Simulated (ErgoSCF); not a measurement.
**HF/cc-pVDZ run of AlHF2 (SMILES [F][AlH][F])**

Aim: the energy difference between two shapes of AlHF2 at HF/cc-pVDZ, from 2 runs. 

The results are computed with ErgoSCF 3.8.

5 further runs of the same task are left out: 1 that didn't finish, 4 set aside as unsound or not needed.

## 1. The molecule

AlHF2 has 4 atoms, charge 0, and is taken as a singlet. As SMILES, `[F][AlH][F]`. Geometry: a GFN2-xTB relaxation, a rough one for these elements and not checked as a minimum.

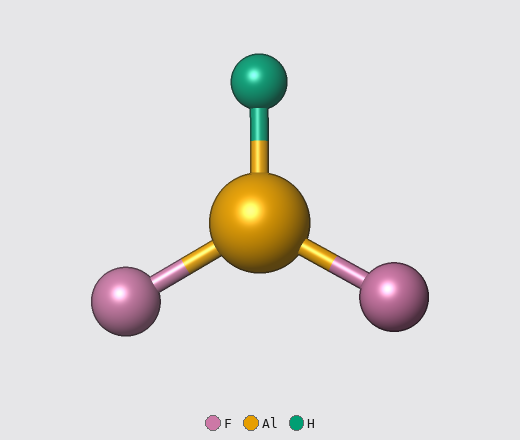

The structure, seen from a chosen angle (fluorine pink, aluminium amber, hydrogen teal).

## 2. The energy at HF/cc-pVDZ

File molecule.xyz:

```xyz
4

F      0.005020    -0.958620     1.313880
Al     0.024580     0.019980    -0.004850
F     -1.209370     0.005630    -1.088370
H      1.179770     0.933010    -0.220660
```

The basis set cc-pVDZ is read from a file made from the Basis Set Exchange's data (not shown).

Launch:

```console
ergo -m molecule.xyz -e 'set_nthreads(1)' -e 'scf.output_mulliken_pop = 1' -e 'tmpdir = "."' -e 'scf.max_number_of_iterations = 100' -e 'scf.use_diagonalization = 1' -e 'basis = "cc-pVDZ"' -e 'run "HF"'
```

The log of the run, shortened:

```text
[...]
INSC SCF_general constructor, number of basis functions: 51
[...]
INSC Energy   1 =       -201.89729817598
[...]
INDE E_LUMO =          0.06419813444
[...]
INSC Energy  16 =       -441.51849740856  ( diff     -0.000000000006366 )
[...]
RESC CONVERGED after  16 iterations.
RESC FINAL ENERGY:       -441.51849740856
[...]
INSC SCF: dipole_moment_x [atomic units] =       0.46039669
INSC SCF: dipole_moment_y [atomic units] =       0.36626847
INSC SCF: dipole_moment_z [atomic units] =      -0.08705628
[...]
```

Run time: 38 s. Hardware: 1 thread of Intel Xeon at 2.50GHz (Skylake/Cascade Lake), shared host.

## 3. The distorted shape at the same level

File molecule.xyz:

```xyz
4
AlF2H
F     -0.056195    -1.012885     1.259490
Al     0.117184     0.050585     0.079414
F     -1.217523     0.063614    -1.073658
H      1.290791     0.959796    -0.076230
```

The basis set cc-pVDZ is read from a file made from the Basis Set Exchange's data (not shown).

Launch:

```console
ergo -m molecule.xyz -e 'set_nthreads(1)' -e 'scf.use_diagonalization = 1' -e 'tmpdir = "."' -e 'scf.max_number_of_iterations = 100' -e 'basis = "cc-pVDZ"' -e 'scf.output_mulliken_pop = 1' -e 'run "HF"'
```

The log of the run, shortened:

```text
[...]
INSC SCF_general constructor, number of basis functions: 51
[...]
INSC Energy   1 =       -201.77199684576
[...]
INDE E_LUMO =          0.05867480563
[...]
INSC Energy  17 =       -441.51224348532  ( diff     -0.000000000010004 )
[...]
RESC CONVERGED after  17 iterations.
RESC FINAL ENERGY:       -441.51224348532
[...]
INSC SCF: dipole_moment_x [atomic units] =       0.79893988
INSC SCF: dipole_moment_y [atomic units] =       0.45696124
INSC SCF: dipole_moment_z [atomic units] =       0.12570082
[...]
```

Wall time 39 s (1 thread of Intel Xeon at 2.50GHz (Skylake/Cascade Lake), shared host).

## 4. What came out

At HF/cc-pVDZ:

```
                              quantity          value
             first shape: total energy  -441.51850 Eh
            first shape: dipole moment         1.51 D
         distorted shape: total energy  -441.51224 Eh
        distorted shape: dipole moment         2.36 D
energy change with the atoms displaced       0.170 eV
```

In words: With the atoms displaced the energy rises by 0.17 eV (16.4 kJ/mol). The first shape isn't relaxed at this level, so the change isn't measured from a minimum. Mulliken charges (first shape) run from -0.54 on F1 to +1.23 on Al2; they depend strongly on the basis. Mulliken charges (distorted shape) run from -0.54 on F1 to +1.22 on Al2; they depend strongly on the basis.
